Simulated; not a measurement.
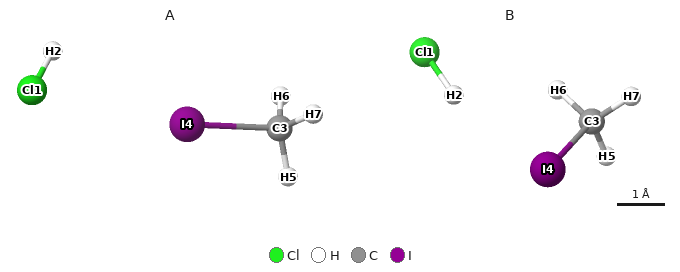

Two geometries of CH4ClI, drawn at one scale. One is the start of a relaxation, the other its converged end. The picture is a ball-and-stick view, seen from a free direction.

Level of theory: RKS PBE0-D4/def2-TZVP. (force threshold 0.005 eV/Å; at most 200 steps)

**Which of the two is the end point?**

Structure B is the relaxed one. After 45 accepted moves (52 points after the start) the energy has fallen by 14.0 kJ/mol. The largest force component goes from 0.6 to 0.0043 eV/Å. The line search rejected the trial steps at points 6, 14, 29, 32, 43, 47, 51 of the run. The forces were under the threshold at step 36, but the run went on from there. The largest move after the best rigid fit is that of Cl1, 1.97 Å. Largest moves by element: Cl 1.97 Å, H 1.62 Å, I 1.40 Å, C 0.64 Å. Among the contacts that change: Cl1–I4 3.552 → 3.880 Å, C3–I4 2.167 → 2.131 Å, C3–H5 1.103 → 1.085 Å, Cl1–H2 1.298 → 1.294 Å.

Limits of the set-up: the start holds two separate molecules, 3.3 Å apart at their closest, whose relative position is a soft coordinate.

Run time: the PBE0-D4/def2-TZVP relaxation behind this (7 atoms in its input) took 1.9 min (wall time) on 4 threads of AMD EPYC 7R43. The command was `dft run in.yaml --threads 4 --pin off --events-out ev --progress --plain --max-ram 9574MiB`. The host was shared, so the time is rough. The program was a development build.
